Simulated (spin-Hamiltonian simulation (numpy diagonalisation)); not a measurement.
# Zeeman diagram of Ni²⁺

Levels of a spin Hamiltonian for Ni²⁺ with the field along y. Spin S = 1; g = 2.2918; D = −2170 MHz; E = −217 MHz; A(⁶¹Ni) = 20.7 MHz.

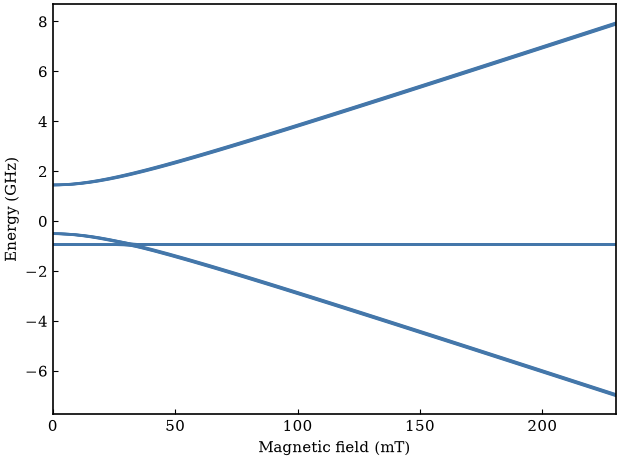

The diagram has 12 levels: 2S + 1 = 3 for the electron spin times 2I + 1 = 4 for the ⁶¹Ni nucleus. At zero field they fall into six groups between 0 and 2390 MHz above the lowest. No allowed transition of 9.5 GHz occurs in this range of field.

Unless a measurement is named, the values are calculated.
